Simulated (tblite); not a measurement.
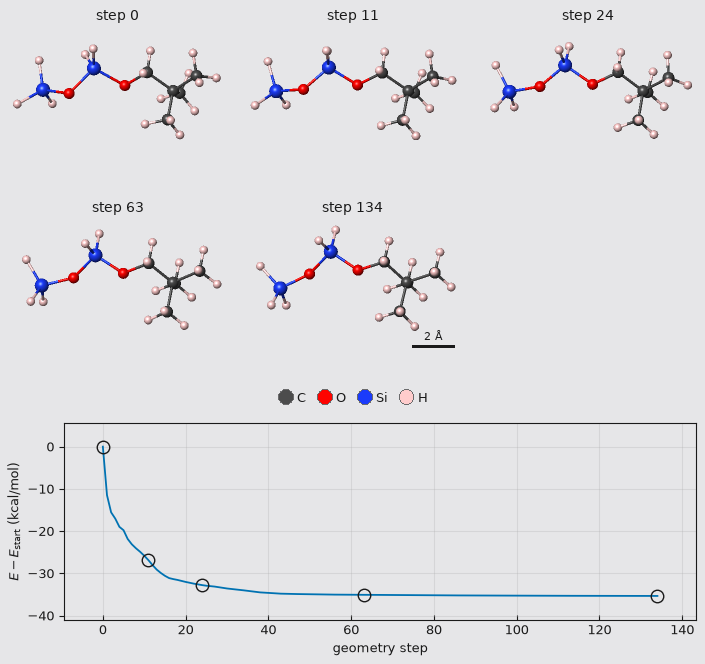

Frames of a relaxation of C5H16O2Si2, marked on the history of the run. Style: ball-and-stick. Shown at a tilt.

The calculation used GFN2-xTB geometry optimisation, gas phase (tblite). 

What happens along the run?

Over 134 geometry steps the energy falls by 35.3 kcal/mol. The largest move after the best rigid fit is that of an O atom, 1.18 Å. By element the largest moves are O 1.18 Å, H 1.12 Å, Si 0.42 Å, C 0.37 Å. Among the contacts that change: Si–Si 2.768 → 3.166 Å, O–Si 1.737 → 1.610 Å, O–Si 1.709 → 1.608 Å, C–H 1.130 → 1.088 Å. Among the angles between lasting bonds that change: Si–O–Si 107.0° → 158.5°, C–O–Si 114.1° → 129.3°, H–Si–H 107.0° → 112.4°. Among other motions, groups turn about O–Si by about 85°, O–Si by about 75°, O–Si by about 50°. The run took 1.5 s on 1 thread of Arm Neoverse V1, on a shared host. From step 0 to 11: an H atom moves most (0.39 Å), energy −26.9 kcal/mol. From step 11 to 24: an H atom moves most (0.43 Å), energy −5.92 kcal/mol. From step 24 to 63: an H atom moves most (0.45 Å), energy −2.29 kcal/mol. From step 63 to 134: an H atom moves most (0.42 Å), energy −0.27 kcal/mol.

```tsv
step	E − E(0), kcal/mol
0	0.00
1	-11.48
2	-15.55
3	-17.04
4	-18.99
5	-19.79
6	-21.85
7	-23.12
8	-24.06
9	-24.89
10	-25.82
17	-31.35
23	-32.60
30	-33.57
36	-34.27
43	-34.80
49	-34.93
56	-35.03
62	-35.06
69	-35.11
75	-35.16
82	-35.20
88	-35.22
95	-35.24
101	-35.27
108	-35.29
114	-35.31
121	-35.32
127	-35.33
134	-35.34
```
